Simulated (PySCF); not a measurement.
# C₄H₇Ga: NMR shifts at several levels of theory

Aim: compute the NMR shifts of C₄H₇Ga (`C[C@@H]1C=[C]1[GaH2]`) at several levels, and see how far they spread and what each costs.

The runs use PySCF 2.14.0, with density-fitted response routines of our own; the level of theory stands in each step. All values are computed, except where a source is named. Atoms are numbered from 0 throughout.

### Step 1. Starting geometry

12 atoms, charge 0, multiplicity 1; geometry from: GFN2-xTB. The atoms were then displaced at random by about 0.01 Å, so the start is not that level's minimum.

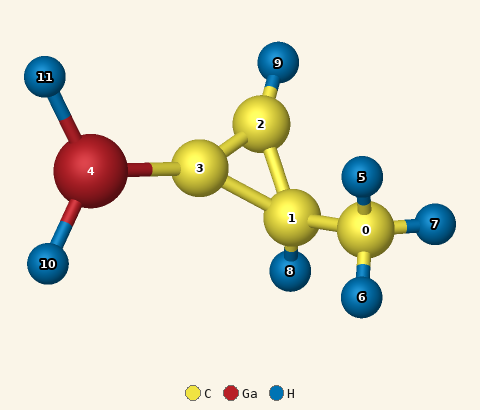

The starting geometry (carbon yellow, gallium red, hydrogen blue), atoms numbered.

### Step 2. Optimising the geometry at PBE0-D3(BJ)/def2-SVP

The job: settings as JSON, then the geometry in Å.

```
{"job": {"xc": "PBE0", "basis": "def2-SVP", "d3": "d3bj", "grid": 1, "shake": 0.01, "kind": "geom"}, "charge": 0, "multiplicity": 1}
C     -1.491000     0.761690    -0.504890
C     -0.864820    -0.518930    -0.100180
C     -0.339600    -0.687180     1.265390
C      0.639030    -0.517980     0.347600
Ga     2.474520    -0.178780    -0.164910
H     -1.008920     1.632370    -0.036550
H     -1.447100     0.912950    -1.589230
H     -2.545680     0.809570    -0.221180
H     -1.258930    -1.379940    -0.594710
H     -0.593820    -0.847250     2.300960
H      2.953970    -0.354480    -1.628760
H      3.522040     0.339680     0.917430
```

Run with:

```
> OMP_NUM_THREADS=1 python probes_run.py task.json out
```

This one command runs all jobs of the session in turn.

Output:

```text
step   0  E = -2080.58344139  max force = 0.043036
step   1  E = -2080.58806784  max force = 0.005718
step   2  E = -2080.58825223  max force = 0.003442
step   3  E = -2080.58840082  max force = 0.002980
step   4  E = -2080.58857420  max force = 0.004091
step   5  E = -2080.58869429  max force = 0.003331
step   6  E = -2080.58876556  max force = 0.002123
step   7  E = -2080.58881234  max force = 0.001645
step   8  E = -2080.58883868  max force = 0.001065
step   9  E = -2080.58885809  max force = 0.001015
step  10  E = -2080.58887153  max force = 0.000592
step  11  E = -2080.58887856  max force = 0.000569
step  12  E = -2080.58888158  max force = 0.000534
step  13  E = -2080.58888430  max force = 0.000557
step  14  E = -2080.58888854  max force = 0.000556
step  15  E = -2080.58889411  max force = 0.000786
step  16  E = -2080.58890070  max force = 0.000882
step  17  E = -2080.58890730  max force = 0.000655
step  18  E = -2080.58891062  max force = 0.000454
step  19  E = -2080.58891189  max force = 0.000251
optimisation converged
```

It took 1.9 min on 1 thread of Arm Neoverse V1, shared host; peak memory 0.52 GiB.

Relaxation path:

| step | energy from step 0 (eV) | largest force component (eV/Å) |
| --- | --- | --- |
| 0 | 0.0000 | 2.2130 |
| 1 | -0.1259 | 0.2940 |
| 2 | -0.1309 | 0.1770 |
| 3 | -0.1350 | 0.1532 |
| 4 | -0.1397 | 0.2104 |
| 5 | -0.1429 | 0.1713 |
| 6 | -0.1449 | 0.1092 |
| 7 | -0.1462 | 0.0846 |
| 8 | -0.1469 | 0.0548 |
| 9 | -0.1474 | 0.0522 |
| 10 | -0.1478 | 0.0304 |
| 11 | -0.1480 | 0.0293 |
| 12 | -0.1480 | 0.0275 |
| 13 | -0.1481 | 0.0286 |
| 14 | -0.1482 | 0.0286 |
| 15 | -0.1484 | 0.0404 |
| 16 | -0.1486 | 0.0454 |
| 17 | -0.1487 | 0.0337 |
| 18 | -0.1488 | 0.0233 |
| 19 | -0.1489 | 0.0129 |

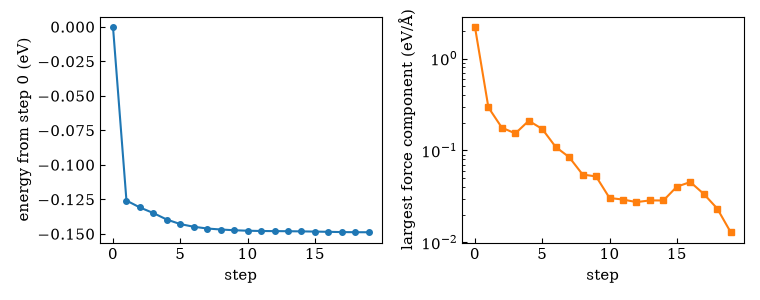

Energy and largest force along the relaxation.

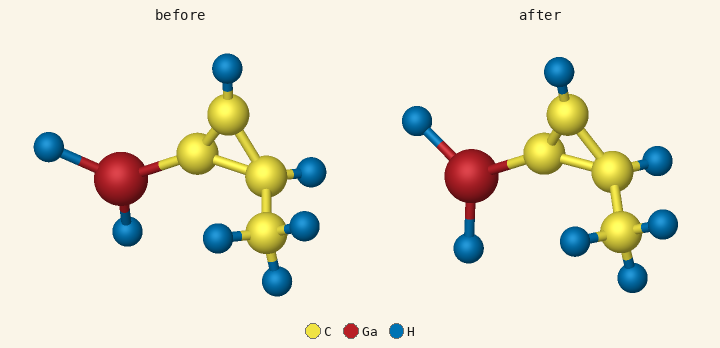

The geometry before (left) and after (right).

Close pairs (by a distance rule), those that changed most:

| bond | before (Å) | after (Å) | change (Å) |
| --- | --- | --- | --- |
| C1–C3 | 1.569 | 1.528 | -0.041 |
| C2–C3 | 1.352 | 1.313 | -0.039 |
| C1–H8 | 1.068 | 1.103 | +0.035 |
| C0–C1 | 1.482 | 1.511 | +0.030 |
| Ga4–H11 | 1.593 | 1.569 | -0.024 |
| Ga4–H10 | 1.550 | 1.568 | +0.017 |
| C2–H9 | 1.078 | 1.089 | +0.011 |
| C0–H7 | 1.093 | 1.103 | +0.010 |

The final coordinates are the input of the step that follows.

| at the end point | value |
| --- | --- |
| point group (found at 0.08 Å tolerance) | C1 |
| rotational constants (GHz, main isotopes) | 8.702, 1.481, 1.325 |
| dipole moment (D) | 0.62 |

### Step 3. Nuclear shieldings: HF/pcSseg-1

The job: settings as JSON, then the geometry in Å.

```
{"job": {"kind": "nmr", "xc": "HF", "basis": "pcSseg-1", "pop": false}, "charge": 0, "multiplicity": 1}
C     -1.566615     0.719057    -0.563400
C     -0.831683    -0.482800    -0.015956
C     -0.228934    -0.497092     1.335550
C      0.647979    -0.424810     0.360664
Ga     2.489810    -0.223777    -0.188065
H     -1.160772     1.653397    -0.145044
H     -1.477875     0.772587    -1.661076
H     -2.641838     0.678579    -0.321488
H     -1.203273    -1.438724    -0.421720
H     -0.415864    -0.490091     2.408664
H      2.807486     0.245220    -1.649673
H      3.621198    -0.538312     0.852277
```

Level: GIAO HF/pcSseg-1 NMR shielding, non-relativistic, gas phase.

Output:

```text
final grid: 95728 points
cycle   1  E = -2078.3642646832  dE =  3.439e-01  |g| = 5.499e-01  |ddm| = 3.088e+00
cycle   2  E = -2078.4200848689  dE = -5.582e-02  |g| = 3.084e-01  |ddm| = 6.294e-01
cycle   3  E = -2078.4291409973  dE = -9.056e-03  |g| = 6.920e-02  |ddm| = 2.023e-01
cycle   4  E = -2078.4304445040  dE = -1.304e-03  |g| = 7.247e-03  |ddm| = 1.197e-01
cycle   5  E = -2078.4304705807  dE = -2.608e-05  |g| = 2.758e-03  |ddm| = 1.881e-02
cycle   6  E = -2078.4304733639  dE = -2.783e-06  |g| = 7.787e-04  |ddm| = 3.984e-03
cycle   7  E = -2078.4304737511  dE = -3.872e-07  |g| = 2.620e-04  |ddm| = 1.906e-03
cycle   8  E = -2078.4304738076  dE = -5.655e-08  |g| = 1.585e-04  |ddm| = 5.760e-04
cycle   9  E = -2078.4304738268  dE = -1.914e-08  |g| = 4.929e-05  |ddm| = 3.938e-04
cycle  10  E = -2078.4304738300  dE = -3.221e-09  |g| = 2.531e-05  |ddm| = 1.665e-04
cycle  11  E = -2078.4304738305  dE = -5.148e-10  |g| = 6.548e-06  |ddm| = 7.238e-05
converged SCF energy = -2078.4304738305

GIAO shielding tensors (ppm)
atom      isotropic    diamagn.    paramagn.     s11        s22        s33       span
  0 C      163.713     244.804     -81.091    136.127    163.174    191.840     55.713
  1 C      183.732     244.063     -60.331    134.717    154.329    262.151    127.434
  2 C       26.259     259.993    -233.734   -176.942     71.016    184.703    361.644
  3 C       51.278     261.037    -209.759   -123.093     59.829    217.098    340.192
  4 Ga    1470.308    2635.648   -1165.340   1333.730   1491.350   1585.845    252.115
  5 H       31.771      29.975       1.796     28.533     29.574     37.205      8.673
  6 H       29.811      29.699       0.112     25.740     28.122     35.570      9.830
  7 H       29.948      28.893       1.055     25.766     27.698     36.382     10.616
  8 H       30.167      30.933      -0.766     23.257     27.556     39.689     16.433
  9 H       22.222      32.106      -9.884     16.227     24.010     26.429     10.202
 10 H       26.461      27.770      -1.310     21.474     21.767     36.141     14.667
 11 H       26.410      27.366      -0.957     21.445     22.031     35.753     14.308
```

Wall time 6.6 s (1 thread of Arm Neoverse V1, shared host); peak memory 0.87 GiB.

Shifts follow as δ = σ(reference) − σ, with reference shieldings (ppm) from runs at the same level and on the same kind of geometry: 1H TMS 31.69, 13C TMS 190.8, 71Ga GaH4- 1839. The references are single molecules in the gas phase. Shifts against hydride references such as AlH4− lie on their own scale. Atoms listed in one row are averaged.

| atoms | environment | σ (ppm) | δ (ppm) |
| --- | --- | --- | --- |
| C2 | alkene CH | 26.3 | 164.6 |
| C3 | fully substituted alkene carbon | 51.3 | 139.6 |
| C0 | methyl carbon | 163.7 | 27.1 |
| C1 | three-membered-ring carbon | 183.7 | 7.1 |
| H9 | hydrogen on an alkene CH | 22.22 | 9.46 |
| H10, H11 | hydrogen on a Ga bonded to C | 26.44 | 5.25 |
| H8 | hydrogen on a three-membered-ring carbon | 30.17 | 1.52 |
| H5, H6, H7 | hydrogen on a methyl carbon | 30.51 | 1.18 |
| Ga4 | Ga bonded to C, 2 H | 1470 | 369 |

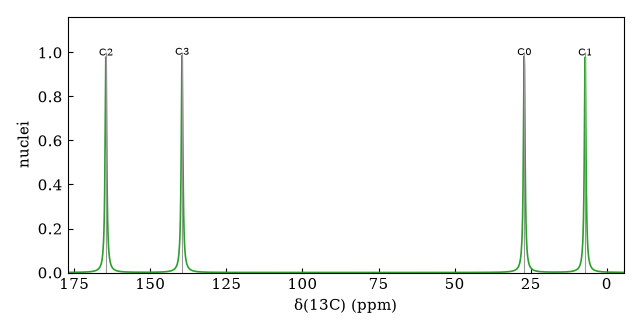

13C lines at the computed shifts, without couplings. Lines are broadened to a width of 0.63 ppm (Lorentzian).

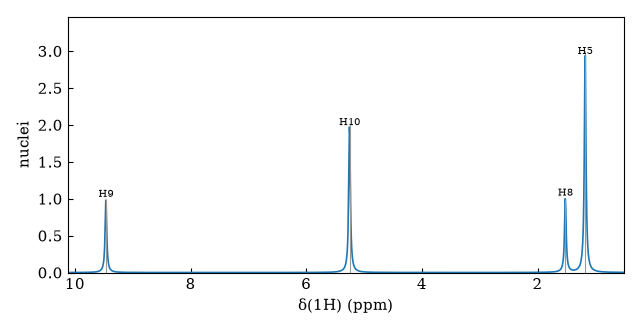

1H lines at the computed shifts, without couplings. Lines are broadened to a width of 0.03 ppm (Lorentzian).

Ring of atoms C1, C2, C3: NICS(0) -27.8, NICS(1) -8.7, NICS(1)zz -17.1 ppm (means of both faces).

In rings of three or four atoms NICS is ruled by the nearby σ bonds, so it says little on aromaticity.

### Step 4. NMR shieldings: LDA/pcSseg-1

Settings changed since step 3:

```diff
@@ -1,2 +1,2 @@
-{"job": {"kind": "nmr", "xc": "HF", "basis": "pcSseg-1", "pop": false}, "charge": 0, "multiplicity": 1}
+{"job": {"kind": "nmr", "xc": "LDA", "basis": "pcSseg-1", "pop": false}, "charge": 0, "multiplicity": 1}
 C     -1.566615     0.719057    -0.563400
```

With the program's defaults for keys left out, this is: GIAO LDA/pcSseg-1 NMR shielding, non-relativistic, gas phase.

Output:

```text
coarse grid: 45440 points
cycle   1  E = -2076.4846354725  dE = -5.990e-02  |g| = 1.478e+00  |ddm| = 3.283e+00
cycle   2  E = -2075.6403859440  dE =  8.442e-01  |g| = 2.447e+00  |ddm| = 2.388e+00
cycle   3  E = -2076.6125222029  dE = -9.721e-01  |g| = 4.939e-01  |ddm| = 2.308e+00
cycle   4  E = -2076.6802897775  dE = -6.777e-02  |g| = 2.574e-01  |ddm| = 7.470e-01
cycle   5  E = -2076.6898002872  dE = -9.511e-03  |g| = 1.627e-01  |ddm| = 2.996e-01
cycle   6  E = -2076.6962338549  dE = -6.434e-03  |g| = 3.929e-02  |ddm| = 1.683e-01
cycle   7  E = -2076.6967017736  dE = -4.679e-04  |g| = 4.922e-03  |ddm| = 5.399e-02
cycle   8  E = -2076.6967055629  dE = -3.789e-06  |g| = 2.931e-03  |ddm| = 6.497e-03
final grid: 95728 points
cycle   9  E = -2076.6967407203  dE =  5.210e-06  |g| = 5.543e-03  |ddm| = 8.228e-03
cycle  10  E = -2076.6967199598  dE =  2.076e-05  |g| = 1.083e-02  |ddm| = 1.548e-02
cycle  11  E = -2076.6967474887  dE = -2.753e-05  |g| = 1.484e-03  |ddm| = 1.040e-02
cycle  12  E = -2076.6967480602  dE = -5.715e-07  |g| = 2.061e-04  |ddm| = 1.243e-03
cycle  13  E = -2076.6967480719  dE = -1.170e-08  |g| = 2.723e-05  |ddm| = 1.896e-04
cycle  14  E = -2076.6967480721  dE = -1.992e-10  |g| = 2.390e-06  |ddm| = 4.006e-05
converged SCF energy = -2076.6967480721

GIAO shielding tensors (ppm)
atom      isotropic    diamagn.    paramagn.     s11        s22        s33       span
  0 C      154.869     247.570     -92.701    127.352    149.276    187.980     60.628
  1 C      160.767     247.722     -86.955    109.431    135.187    237.685    128.254
  2 C       20.664     257.739    -237.076   -127.678     24.359    165.309    292.987
  3 C       27.952     254.354    -226.401   -117.219     20.360    180.716    297.935
  4 Ga    1021.481    2637.235   -1615.754    707.785    998.872   1357.784    649.999
  5 H       30.925      29.455       1.471     28.207     28.741     35.828      7.621
  6 H       28.960      28.842       0.118     25.077     27.409     34.394      9.317
  7 H       29.141      27.769       1.372     25.143     27.092     35.188     10.046
  8 H       28.992      29.604      -0.612     22.652     26.983     37.341     14.689
  9 H       22.230      31.468      -9.238     17.855     23.979     24.857      7.003
 10 H       24.055      26.840      -2.785     19.062     20.030     33.073     14.011
 11 H       23.955      26.511      -2.556     19.288     20.222     32.355     13.066
```

Run time: 16 s. Hardware: 1 thread of Arm Neoverse V1, shared host; peak memory 0.74 GiB.

In short: δ C2 160.1, C3 152.8, C0 25.9, C1 20.0, H9 8.60, H10 6.82 ppm (means over like atoms).

### Step 5. Nuclear shieldings: PBE/pcSseg-1

Settings changed since step 4:

```diff
@@ -1,2 +1,2 @@
-{"job": {"kind": "nmr", "xc": "LDA", "basis": "pcSseg-1", "pop": false}, "charge": 0, "multiplicity": 1}
+{"job": {"kind": "nmr", "xc": "PBE", "basis": "pcSseg-1", "pop": false}, "charge": 0, "multiplicity": 1}
 C     -1.566615     0.719057    -0.563400
```

Method: GIAO PBE/pcSseg-1 NMR shielding, non-relativistic, gas phase.

Output:

```text
coarse grid: 45440 points
cycle   1  E = -2080.4702970172  dE = -5.854e-02  |g| = 1.395e+00  |ddm| = 3.284e+00
cycle   2  E = -2079.7482352166  dE =  7.221e-01  |g| = 2.294e+00  |ddm| = 2.320e+00
cycle   3  E = -2080.5997732107  dE = -8.515e-01  |g| = 4.450e-01  |ddm| = 2.166e+00
cycle   4  E = -2080.6532756274  dE = -5.350e-02  |g| = 2.394e-01  |ddm| = 6.743e-01
cycle   5  E = -2080.6623216291  dE = -9.046e-03  |g| = 1.413e-01  |ddm| = 2.721e-01
cycle   6  E = -2080.6672665139  dE = -4.945e-03  |g| = 3.182e-02  |ddm| = 1.498e-01
cycle   7  E = -2080.6675729612  dE = -3.064e-04  |g| = 3.753e-03  |ddm| = 4.402e-02
cycle   8  E = -2080.6675749656  dE = -2.004e-06  |g| = 2.374e-03  |ddm| = 5.072e-03
final grid: 95728 points
cycle   9  E = -2080.6676049139  dE =  3.212e-06  |g| = 4.397e-03  |ddm| = 6.458e-03
cycle  10  E = -2080.6675923812  dE =  1.253e-05  |g| = 8.462e-03  |ddm| = 1.217e-02
cycle  11  E = -2080.6676091313  dE = -1.675e-05  |g| = 1.213e-03  |ddm| = 8.157e-03
cycle  12  E = -2080.6676095173  dE = -3.861e-07  |g| = 1.558e-04  |ddm| = 1.018e-03
cycle  13  E = -2080.6676095240  dE = -6.650e-09  |g| = 1.887e-05  |ddm| = 1.439e-04
cycle  14  E = -2080.6676095241  dE = -1.037e-10  |g| = 2.076e-06  |ddm| = 2.865e-05
converged SCF energy = -2080.6676095241

GIAO shielding tensors (ppm)
atom      isotropic    diamagn.    paramagn.     s11        s22        s33       span
  0 C      153.410     246.448     -93.038    127.348    148.138    184.743     57.395
  1 C      160.320     246.873     -86.553    110.867    134.392    235.701    124.835
  2 C       26.464     256.816    -230.352   -119.778     34.809    164.361    284.139
  3 C       36.275     254.963    -218.688   -103.423     29.333    182.915    286.338
  4 Ga    1123.183    2637.287   -1514.104    870.254   1119.126   1380.168    509.915
  5 H       31.280      29.853       1.427     28.651     29.186     36.002      7.352
  6 H       29.339      29.195       0.144     25.610     27.867     34.542      8.932
  7 H       29.505      28.052       1.453     25.673     27.525     35.316      9.644
  8 H       29.436      30.122      -0.686     23.173     27.520     37.616     14.443
  9 H       22.667      32.224      -9.557     18.255     24.362     25.384      7.129
 10 H       24.881      27.486      -2.605     19.872     20.738     34.032     14.160
 11 H       24.796      27.139      -2.343     20.076     20.926     33.384     13.308
```

Run time: 19 s. Hardware: 1 thread of Arm Neoverse V1, shared host; peak memory 0.92 GiB.

Key values: δ C2 153.6, C3 143.8, C0 26.6, C1 19.7, H9 8.53, H10 6.36 ppm (means over like atoms).

### Step 6. NMR shieldings: BLYP/pcSseg-1

Settings changed since step 5:

```diff
@@ -1,2 +1,2 @@
-{"job": {"kind": "nmr", "xc": "PBE", "basis": "pcSseg-1", "pop": false}, "charge": 0, "multiplicity": 1}
+{"job": {"kind": "nmr", "xc": "BLYP", "basis": "pcSseg-1", "pop": false}, "charge": 0, "multiplicity": 1}
 C     -1.566615     0.719057    -0.563400
```

With the program's defaults for keys left out, this is: GIAO BLYP/pcSseg-1 NMR shielding, non-relativistic, gas phase.

Output:

```text
coarse grid: 45440 points
cycle   1  E = -2080.9550953759  dE = -4.163e-02  |g| = 1.433e+00  |ddm| = 3.287e+00
cycle   2  E = -2080.0805389389  dE =  8.746e-01  |g| = 2.426e+00  |ddm| = 2.466e+00
cycle   3  E = -2081.0831922369  dE = -1.003e+00  |g| = 4.935e-01  |ddm| = 2.356e+00
cycle   4  E = -2081.1517365571  dE = -6.854e-02  |g| = 2.464e-01  |ddm| = 7.331e-01
cycle   5  E = -2081.1598526731  dE = -8.116e-03  |g| = 1.631e-01  |ddm| = 2.957e-01
cycle   6  E = -2081.1663846006  dE = -6.532e-03  |g| = 3.674e-02  |ddm| = 1.701e-01
cycle   7  E = -2081.1668092216  dE = -4.246e-04  |g| = 4.254e-03  |ddm| = 5.229e-02
cycle   8  E = -2081.1668119497  dE = -2.728e-06  |g| = 2.650e-03  |ddm| = 5.616e-03
final grid: 95728 points
cycle   9  E = -2081.1668200690  dE =  4.041e-06  |g| = 4.931e-03  |ddm| = 6.968e-03
cycle  10  E = -2081.1668041044  dE =  1.596e-05  |g| = 9.539e-03  |ddm| = 1.311e-02
cycle  11  E = -2081.1668253121  dE = -2.121e-05  |g| = 1.429e-03  |ddm| = 8.892e-03
cycle  12  E = -2081.1668258443  dE = -5.322e-07  |g| = 1.857e-04  |ddm| = 1.183e-03
cycle  13  E = -2081.1668258538  dE = -9.495e-09  |g| = 2.240e-05  |ddm| = 1.716e-04
cycle  14  E = -2081.1668258539  dE = -1.428e-10  |g| = 2.131e-06  |ddm| = 3.368e-05
converged SCF energy = -2081.1668258539

GIAO shielding tensors (ppm)
atom      isotropic    diamagn.    paramagn.     s11        s22        s33       span
  0 C      147.697     245.361     -97.665    120.895    142.402    179.792     58.897
  1 C      155.386     247.060     -91.674    105.029    128.478    232.650    127.621
  2 C       21.575     256.573    -234.998   -125.823     30.236    160.311    286.134
  3 C       29.059     254.066    -225.008   -112.535     20.581    179.131    291.666
  4 Ga    1110.630    2637.335   -1526.705    857.142   1100.212   1374.534    517.392
  5 H       31.429      30.136       1.293     28.934     29.450     35.902      6.968
  6 H       29.486      29.324       0.162     25.897     28.103     34.457      8.561
  7 H       29.651      28.036       1.615     25.965     27.777     35.212      9.248
  8 H       29.610      30.210      -0.601     23.470     27.838     37.522     14.052
  9 H       22.901      32.301      -9.400     18.517     24.537     25.648      7.131
 10 H       25.047      27.880      -2.834     20.046     20.934     34.160     14.114
 11 H       24.971      27.522      -2.552     20.280     21.111     33.521     13.241
```

Run time: 19 s. Hardware: 1 thread of Arm Neoverse V1, shared host; peak memory 0.92 GiB.

In short: δ C2 153.7, C3 146.3, C0 27.6, C1 19.9, H9 8.46, H10 6.35 ppm (means over like atoms).

### Step 7. NMR shieldings: BP86/pcSseg-1

Settings changed since step 6:

```diff
@@ -1,2 +1,2 @@
-{"job": {"kind": "nmr", "xc": "BLYP", "basis": "pcSseg-1", "pop": false}, "charge": 0, "multiplicity": 1}
+{"job": {"kind": "nmr", "xc": "BP86", "basis": "pcSseg-1", "pop": false}, "charge": 0, "multiplicity": 1}
 C     -1.566615     0.719057    -0.563400
```

Method: GIAO BP86/pcSseg-1 NMR shielding, non-relativistic, gas phase.

Output:

```text
coarse grid: 45440 points
cycle   1  E = -2081.2449242534  dE = -5.537e-02  |g| = 1.391e+00  |ddm| = 3.280e+00
cycle   2  E = -2080.5481465338  dE =  6.968e-01  |g| = 2.280e+00  |ddm| = 2.258e+00
cycle   3  E = -2081.3741746472  dE = -8.260e-01  |g| = 4.362e-01  |ddm| = 2.115e+00
cycle   4  E = -2081.4256220544  dE = -5.145e-02  |g| = 2.364e-01  |ddm| = 6.657e-01
cycle   5  E = -2081.4346856789  dE = -9.064e-03  |g| = 1.370e-01  |ddm| = 2.670e-01
cycle   6  E = -2081.4393349517  dE = -4.649e-03  |g| = 3.104e-02  |ddm| = 1.430e-01
cycle   7  E = -2081.4396269786  dE = -2.920e-04  |g| = 3.546e-03  |ddm| = 4.290e-02
cycle   8  E = -2081.4396288268  dE = -1.848e-06  |g| = 2.259e-03  |ddm| = 4.688e-03
final grid: 95728 points
cycle   9  E = -2081.4396333187  dE =  2.947e-06  |g| = 4.120e-03  |ddm| = 6.066e-03
cycle  10  E = -2081.4396227102  dE =  1.061e-05  |g| = 7.833e-03  |ddm| = 1.121e-02
cycle  11  E = -2081.4396371667  dE = -1.446e-05  |g| = 1.160e-03  |ddm| = 7.534e-03
cycle  12  E = -2081.4396374127  dE = -2.460e-07  |g| = 1.591e-04  |ddm| = 9.824e-04
cycle  13  E = -2081.4396374197  dE = -6.974e-09  |g| = 1.879e-05  |ddm| = 1.457e-04
cycle  14  E = -2081.4396374198  dE = -1.037e-10  |g| = 1.995e-06  |ddm| = 2.795e-05
converged SCF energy = -2081.4396374198

GIAO shielding tensors (ppm)
atom      isotropic    diamagn.    paramagn.     s11        s22        s33       span
  0 C      152.892     246.797     -93.905    126.978    147.841    183.858     56.879
  1 C      159.998     247.246     -87.249    110.431    134.132    235.431    125.000
  2 C       26.122     257.366    -231.244   -119.838     34.114    164.089    283.927
  3 C       36.083     255.107    -219.024   -103.165     29.199    182.217    285.382
  4 Ga    1111.680    2637.321   -1525.641    856.346   1104.588   1374.105    517.759
  5 H       31.315      29.951       1.364     28.686     29.232     36.027      7.340
  6 H       29.399      29.282       0.117     25.679     27.924     34.595      8.916
  7 H       29.561      28.101       1.459     25.730     27.580     35.372      9.641
  8 H       29.504      30.149      -0.645     23.287     27.585     37.640     14.353
  9 H       22.722      32.167      -9.445     18.361     24.387     25.417      7.056
 10 H       24.890      27.538      -2.647     19.882     20.760     34.029     14.147
 11 H       24.800      27.174      -2.374     20.091     20.930     33.379     13.288
```

Wall time 19 s (1 thread of Arm Neoverse V1, shared host); peak memory 0.92 GiB.

Key values: δ C2 153.6, C3 143.7, C0 26.9, C1 19.7, H9 8.54, H10 6.42 ppm (means over like atoms).

(Part 1 of 2 ends here.)
